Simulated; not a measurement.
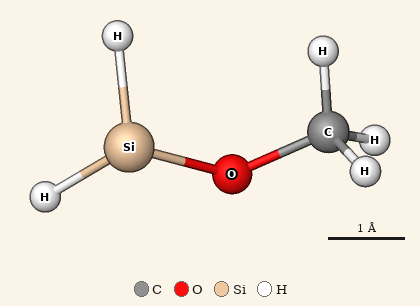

**Figure 1.** The starting structure (ball-and-stick view, seen at a tilt).

**Run report: CH₅OSi, geometry relaxation**

System: CH₅OSi, multiplicity 2.
Method: B3LYP/def2-SVP, UKS.

What the program printed
```
The last accepted step is kept in runs//last_step.txt (removed where the run ends without a failure and the disk answers)
Functional definition: B3LYP
  name "B3LYP"
  parameter a0 = 0.2
  parameter ax = 0.72
  parameter ac = 0.81
  exchange = (1 - a0 - ax)*slater_x + ax*b88_x + a0*exact_x
  correlation = (1 - ac)*vwn_rpa_c + ac*lyp_c
752 factors; integrals over basis functions are off by at most 2.3e-4 eV
mean field evaluation 1: about -11033.5364 eV, gradient 3.2e1 eV
mean field evaluation 2: about -11022.8144 eV, gradient 6.1e1 eV
mean field evaluation 4: about -11037.8190 eV, gradient 2.8e0 eV
mean field evaluation 8: about -11037.8624 eV, gradient 2.8e-2 eV
mean field evaluation 16: about -11037.8624 eV, gradient 2.4e-5 eV
mean field -11037.86244928 eV, -405.6339632790 hartree, gradient 2.4e-5 eV, S^2 0.751275; 0 other end points of the search recorded, 0 dependent functions left out
the calculation of the forces begins
reference -11037.86267615 eV, -405.6339716164 hartree; 17, 16 occupied and 54, 55 virtual orbitals, 752 factors
relax step   1: F+E_penalty+E_count = -11037.86244928 eV  Δ(F+E_penalty+E_count) = +0.000e0 eV  max|allowed force component| = 1.160e0 eV/Å  Δτ_max = 0.0000 Å  (26 SCF iters, accepted)
these checks for a lower state are left out or cut short: starts, cluster_reference, orbital_swaps, neighbouring_geometries, increment
752 factors; integrals over basis functions are off by at most 2.5e-4 eV
mean field -11037.91304733 eV, -405.6358227231 hartree, gradient 4.1e-5 eV, S^2 0.751337; 0 other end points of the search recorded, 0 dependent functions left out
[... from here on the field's lines of each further geometry are left out, up to the last ...]
relax step   2: F+E_penalty+E_count = -11037.91304733 eV  Δ(F+E_penalty+E_count) = -5.060e-2 eV  max|allowed force component| = 6.587e-1 eV/Å  Δτ_max = 0.0538 Å  (27 SCF iters, accepted)
relax step   3: F+E_penalty+E_count = -11037.92790559 eV  Δ(F+E_penalty+E_count) = -1.486e-2 eV  max|allowed force component| = 1.211e-1 eV/Å  Δτ_max = 0.0308 Å  (27 SCF iters, accepted)
relax step   4: F+E_penalty+E_count = -11037.92873484 eV  Δ(F+E_penalty+E_count) = -8.293e-4 eV  max|allowed force component| = 5.054e-2 eV/Å  Δτ_max = 0.0090 Å  (25 SCF iters, accepted)
relax step   5: F+E_penalty+E_count = -11037.92889358 eV  Δ(F+E_penalty+E_count) = -1.587e-4 eV  max|allowed force component| = 2.165e-2 eV/Å  Δτ_max = 0.0062 Å  (24 SCF iters, accepted)
relax step   6: F+E_penalty+E_count = -11037.92892944 eV  Δ(F+E_penalty+E_count) = -3.586e-5 eV  max|allowed force component| = 2.723e-2 eV/Å  Δτ_max = 0.0112 Å  (24 SCF iters, accepted)
relax step   7: F+E_penalty+E_count = -11037.92910427 eV  Δ(F+E_penalty+E_count) = -1.748e-4 eV  max|allowed force component| = 1.763e-2 eV/Å  Δτ_max = 0.0088 Å  (24 SCF iters, accepted)
relax step   8: F+E_penalty+E_count = -11037.92926104 eV  Δ(F+E_penalty+E_count) = -1.568e-4 eV  max|allowed force component| = 8.480e-3 eV/Å  Δτ_max = 0.0132 Å  (26 SCF iters, accepted)
relax step   9: F+E_penalty+E_count = -11037.92946901 eV  Δ(F+E_penalty+E_count) = -2.080e-4 eV  max|allowed force component| = 1.537e-2 eV/Å  Δτ_max = 0.0369 Å  (26 SCF iters, accepted)
relax step  10: F+E_penalty+E_count = -11037.92953828 eV  Δ(F+E_penalty+E_count) = -6.927e-5 eV  max|allowed force component| = 1.214e-2 eV/Å  Δτ_max = 0.0123 Å  (24 SCF iters, accepted)
relax step  11: F+E_penalty+E_count = -11037.92954439 eV  Δ(F+E_penalty+E_count) = -6.110e-6 eV  max|allowed force component| = 1.272e-2 eV/Å  Δτ_max = 0.0140 Å  (25 SCF iters, accepted)
the calculation of the forces begins
reference -11037.92979343 eV, -405.6364381309 hartree; 17, 16 occupied and 54, 55 virtual orbitals, 752 factors
relax step  12: F+E_penalty+E_count = -11037.92956649 eV  Δ(F+E_penalty+E_count) = -2.210e-5 eV  max|allowed force component| = 3.175e-3 eV/Å  Δτ_max = 0.0026 Å  (21 SCF iters, accepted)
```

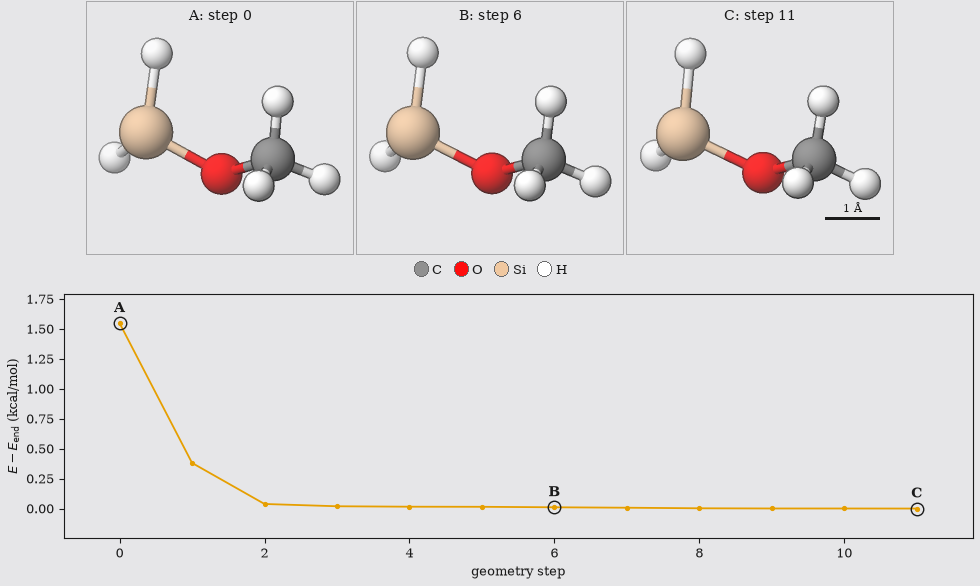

**Figure 2.** Frames of the relaxation (ball-and-stick view, seen at a tilt) above the curves, on which the letters mark them (the first geometry is step 0 here and step 1 in the log).

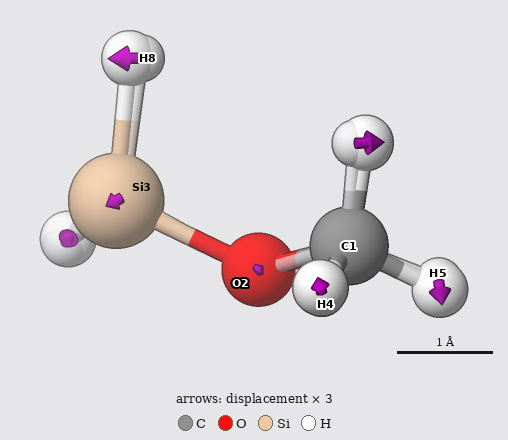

**Figure 3.** Start (faint) and end (solid) with the displacements as pink arrows, magnified 3 times (ball-and-stick view, seen at a tilt). The two geometries are laid on each other by the best rigid fit. The energy falls by 1.55 kcal/mol in 11 geometry steps. Largest force component: 1.2 eV/Å at the start, 0.0032 eV/Å at the end. H8 moves most after the best rigid fit: 0.12 Å. Largest moves by element: H 0.12 Å, Si 0.07 Å, O 0.04 Å, C 0.02 Å. Among the contacts that change: O2–Si3 1.623 → 1.672 Å, Si3–H8 1.483 → 1.507 Å, Si3–H7 1.474 → 1.495 Å, C1–H4 1.094 → 1.106 Å. Among the angles that change: H7–Si3–H8 114.2° → 110.4°. (Atoms are counted from 1 in the order of the input.)

```
752 factors; integrals over basis functions are off by at most 2.5e-4 eV
mean field -11037.92956649 eV, -405.6364297910 hartree, gradient 2.6e-5 eV, S^2 0.751349; 1 other end points of the search recorded, 0 dependent functions left out
the calculation of the forces begins
reference -11037.92979343 eV, -405.6364381309 hartree; 17, 16 occupied and 54, 55 virtual orbitals, 752 factors
Total energy: -11037.92979343 eV, -405.6364381309 hartree
Atom 0 at    -0.293086     1.169767    -0.690676 Å, force     0.001456     0.003175    -0.000138 eV/Å
Atom 1 at    -0.748274    -0.034206    -0.118817 Å, force    -0.000253    -0.001988     0.001507 eV/Å
Atom 2 at     0.185577    -1.187020     0.651847 Å, force     0.000882    -0.000353    -0.001768 eV/Å
Atom 3 at     0.249536     0.991951    -1.637459 Å, force    -0.001158    -0.000459     0.001243 eV/Å
Atom 4 at    -1.165433     1.804727    -0.912477 Å, force     0.001389    -0.000825     0.000205 eV/Å
Atom 5 at     0.376200     1.729575    -0.009855 Å, force    -0.001507    -0.000740    -0.001532 eV/Å
Atom 6 at    -0.781789    -2.122142     1.302846 Å, force     0.000907     0.002124     0.000037 eV/Å
Atom 7 at     1.063669    -0.533652     1.687491 Å, force    -0.001716    -0.000934     0.000447 eV/Å
Dipole moment:     0.153691     0.184310    -0.088060 e Å
```

Trajectory as extended XYZ (Å, eV, eV/Å), 12 frames, from step=1 to step=12
```
8
Properties=species:S:1:pos:R:3:forces:R:3 step=1 energy=-11037.86245
C    -0.2802    1.1507   -0.6884   -0.2117  -0.3337   0.1730
O    -0.7436   -0.0642   -0.1380   -0.8328   1.0578  -0.7107
Si    0.1689   -1.1277    0.6799    1.0042  -1.1596   0.1545
H     0.1896    0.9790   -1.6608    0.1636   0.0014  -0.3315
H    -1.1359    1.8136   -0.8230   -0.2393   0.2513  -0.0832
H     0.4434    1.6435   -0.0290    0.2222   0.1926   0.1635
H    -0.7482   -2.1417    1.2319   -0.2131  -0.1593   0.2634
H     0.9924   -0.4342    1.7003    0.1068   0.1495   0.3710
8
Properties=species:S:1:pos:R:3:forces:R:3 step=2 energy=-11037.91305
C    -0.2843    1.1591   -0.6951   -0.0793  -0.1811   0.0781
O    -0.7367   -0.0605   -0.1427   -0.4274   0.6587  -0.4639
Si    0.1938   -1.1569    0.6528    0.4500  -0.5917   0.4068
H     0.1852    0.9952   -1.6779    0.0463   0.0180  -0.1032
H    -1.1468    1.8253   -0.8295   -0.0779   0.0620  -0.0234
H     0.4458    1.6631   -0.0394    0.0588   0.0661   0.0452
H    -0.7450   -2.1357    1.2690   -0.0746  -0.0834   0.0027
H     0.9744   -0.4705    1.7356    0.1041   0.0515   0.0576
8
Properties=species:S:1:pos:R:3:forces:R:3 step=3 energy=-11037.92791
C    -0.2865    1.1651   -0.7009   -0.0232  -0.0879   0.0470
O    -0.7372   -0.0535   -0.1482   -0.0329   0.1211  -0.0484
Si    0.1949   -1.1704    0.6700    0.0888  -0.0845   0.0669
H     0.1891    1.0061   -1.6858    0.0042   0.0102   0.0043
H    -1.1538    1.8295   -0.8422    0.0010  -0.0059  -0.0026
H     0.4395    1.6794   -0.0429   -0.0068   0.0085  -0.0140
H    -0.7589   -2.1534    1.2752    0.0066   0.0574  -0.0203
H     0.9993   -0.4839    1.7477   -0.0377  -0.0189  -0.0329
8
Properties=species:S:1:pos:R:3:forces:R:3 step=4 energy=-11037.92873
C    -0.2871    1.1645   -0.6996   -0.0176  -0.0505   0.0185
O    -0.7360   -0.0524   -0.1456    0.0202   0.0362  -0.0091
Si    0.1999   -1.1745    0.6679   -0.0045   0.0018   0.0137
H     0.1912    1.0057   -1.6834    0.0025   0.0075   0.0041
H    -1.1559    1.8261   -0.8450    0.0032  -0.0033  -0.0027
H     0.4362    1.6841   -0.0427   -0.0055   0.0033  -0.0037
H    -0.7620   -2.1450    1.2752   -0.0009   0.0094  -0.0100
H     1.0002   -0.4894    1.7460    0.0026  -0.0044  -0.0108
8
Properties=species:S:1:pos:R:3:forces:R:3 step=5 energy=-11037.92889
C    -0.2876    1.1637   -0.6986   -0.0111  -0.0153   0.0017
O    -0.7358   -0.0518   -0.1444    0.0216   0.0011   0.0095
Si    0.2002   -1.1753    0.6680   -0.0184   0.0081  -0.0107
H     0.1944    1.0052   -1.6807    0.0037   0.0042   0.0005
H    -1.1570    1.8235   -0.8481    0.0012   0.0003  -0.0038
H     0.4324    1.6867   -0.0408   -0.0024   0.0028   0.0012
H    -0.7652   -2.1414    1.2749   -0.0005  -0.0011   0.0012
H     1.0049   -0.4916    1.7426    0.0059  -0.0001   0.0003
8
Properties=species:S:1:pos:R:3:forces:R:3 step=6 energy=-11037.92893
C    -0.2878    1.1659   -0.6998    0.0050  -0.0115   0.0130
O    -0.7306   -0.0498   -0.1430   -0.0042  -0.0155   0.0143
Si    0.1977   -1.1785    0.6699    0.0111   0.0122  -0.0272
H     0.1983    1.0087   -1.6800    0.0025  -0.0047   0.0003
H    -1.1606    1.8201   -0.8536   -0.0016   0.0043  -0.0043
H     0.4272    1.6949   -0.0414   -0.0036   0.0022   0.0010
H    -0.7692   -2.1417    1.2795   -0.0080   0.0119  -0.0003
H     1.0116   -0.5006    1.7413   -0.0012   0.0011   0.0033
8
Properties=species:S:1:pos:R:3:forces:R:3 step=7 energy=-11037.92910
C    -0.2887    1.1650   -0.6980    0.0096   0.0163  -0.0082
O    -0.7321   -0.0496   -0.1413   -0.0058  -0.0176   0.0151
Si    0.1982   -1.1795    0.6672   -0.0036   0.0055  -0.0173
H     0.2036    1.0067   -1.6751    0.0020  -0.0030   0.0011
H    -1.1614    1.8177   -0.8588   -0.0008  -0.0003  -0.0025
H     0.4216    1.6974   -0.0370   -0.0033  -0.0012   0.0035
H    -0.7723   -2.1360    1.2807   -0.0013  -0.0016   0.0043
H     1.0174   -0.5028    1.7351    0.0033   0.0019   0.0041
8
Properties=species:S:1:pos:R:3:forces:R:3 step=8 energy=-11037.92926
C    -0.2899    1.1668   -0.6970    0.0071   0.0057   0.0051
O    -0.7357   -0.0431   -0.1310   -0.0085  -0.0070  -0.0062
Si    0.1968   -1.1801    0.6643   -0.0039   0.0064  -0.0039
H     0.2108    1.0007   -1.6684    0.0038  -0.0070   0.0005
H    -1.1624    1.8162   -0.8715   -0.0023  -0.0005   0.0018
H     0.4137    1.7061   -0.0345   -0.0022   0.0044  -0.0001
H    -0.7728   -2.1358    1.2810    0.0010  -0.0005   0.0021
H     1.0258   -0.5116    1.7301    0.0051  -0.0016   0.0007
8
Properties=species:S:1:pos:R:3:forces:R:3 step=9 energy=-11037.92947
C    -0.2925    1.1696   -0.6934    0.0035   0.0126  -0.0074
O    -0.7433   -0.0338   -0.1172   -0.0021  -0.0019  -0.0068
Si    0.1918   -1.1834    0.6569   -0.0080   0.0061   0.0079
H     0.2330    0.9911   -1.6501   -0.0041   0.0024   0.0154
H    -1.1657    1.8097   -0.8998    0.0146  -0.0133   0.0077
H     0.3910    1.7247   -0.0224   -0.0072  -0.0007  -0.0099
H    -0.7781   -2.1286    1.2892    0.0052  -0.0024   0.0014
H     1.0502   -0.5303    1.7097   -0.0019  -0.0028  -0.0082
8
Properties=species:S:1:pos:R:3:forces:R:3 step=10 energy=-11037.92954
C    -0.2927    1.1694   -0.6918   -0.0029   0.0103  -0.0110
O    -0.7466   -0.0342   -0.1180    0.0037   0.0017  -0.0009
Si    0.1888   -1.1846    0.6546   -0.0045   0.0017   0.0007
H     0.2407    0.9907   -1.6441   -0.0045   0.0033   0.0121
H    -1.1652    1.8079   -0.9054    0.0120  -0.0107   0.0043
H     0.3844    1.7265   -0.0163   -0.0042  -0.0034  -0.0048
H    -0.7795   -2.1259    1.2949    0.0034  -0.0007   0.0028
H     1.0564   -0.5307    1.6991   -0.0030  -0.0022  -0.0033
8
Properties=species:S:1:pos:R:3:forces:R:3 step=11 energy=-11037.92954
C    -0.2930    1.1700   -0.6908    0.0006   0.0058  -0.0039
O    -0.7479   -0.0344   -0.1196    0.0012  -0.0027   0.0009
Si    0.1857   -1.1879    0.6504   -0.0017   0.0045   0.0127
H     0.2502    0.9927   -1.6375   -0.0042   0.0012   0.0051
H    -1.1658    1.8045   -0.9126    0.0056  -0.0032  -0.0004
H     0.3757    1.7303   -0.0096   -0.0033  -0.0046  -0.0021
H    -0.7812   -2.1210    1.3051   -0.0025  -0.0020  -0.0074
H     1.0627   -0.5351    1.6874    0.0043   0.0009  -0.0050
8
Properties=species:S:1:pos:R:3:forces:R:3 step=12 energy=-11037.92957
C    -0.2931    1.1698   -0.6907    0.0015   0.0032  -0.0001
O    -0.7483   -0.0342   -0.1188   -0.0003  -0.0020   0.0015
Si    0.1856   -1.1870    0.6518    0.0009  -0.0004  -0.0018
H     0.2495    0.9920   -1.6375   -0.0012  -0.0005   0.0012
H    -1.1654    1.8047   -0.9125    0.0014  -0.0008   0.0002
H     0.3762    1.7296   -0.0099   -0.0015  -0.0007  -0.0015
H    -0.7818   -2.1221    1.3028    0.0009   0.0021   0.0000
H     1.0637   -0.5337    1.6875   -0.0017  -0.0009   0.0004
```

This output came from the following input.

The input
```yaml
basis:
  gaussian:
    orbitals: def2-SVP
crystal:
  periodic: [false, false, false]
  atoms:
    - {symbol: C, position_ang: [-0.280200, 1.150700, -0.688400]}
    - {symbol: O, position_ang: [-0.743600, -0.064200, -0.138000]}
    - {symbol: Si, position_ang: [0.168900, -1.127700, 0.679900]}
    - {symbol: H, position_ang: [0.189600, 0.979000, -1.660800]}
    - {symbol: H, position_ang: [-1.135900, 1.813600, -0.823000]}
    - {symbol: H, position_ang: [0.443400, 1.643500, -0.029000]}
    - {symbol: H, position_ang: [-0.748200, -2.141700, 1.231900]}
    - {symbol: H, position_ang: [0.992400, -0.434200, 1.700300]}
relax: {}
magnetization:
  spin_polarized: true
  initial_magnetization: 1
hamiltonian:
  xc: {name: B3LYP}
```

Launch command:
```bash
dft run run.yaml --threads 1 --pin off --max-ram 3480MiB --events-out events.jsonl --progress --plain --runs-dir runs
```

Summary

- outcome: converged
- total energy: −405.636438 hartree
- basis functions: 71
- largest force: 0.003 eV/Å
- ⟨S²⟩: 0.751
- SCF solution under orbital rotations: stable
- dipole moment: 1.23 D
- hardware: 1 thread of Arm Neoverse N1, 24 GiB of memory available, shared host
- wall time: 64 s
- peak memory: 0.16 GiB
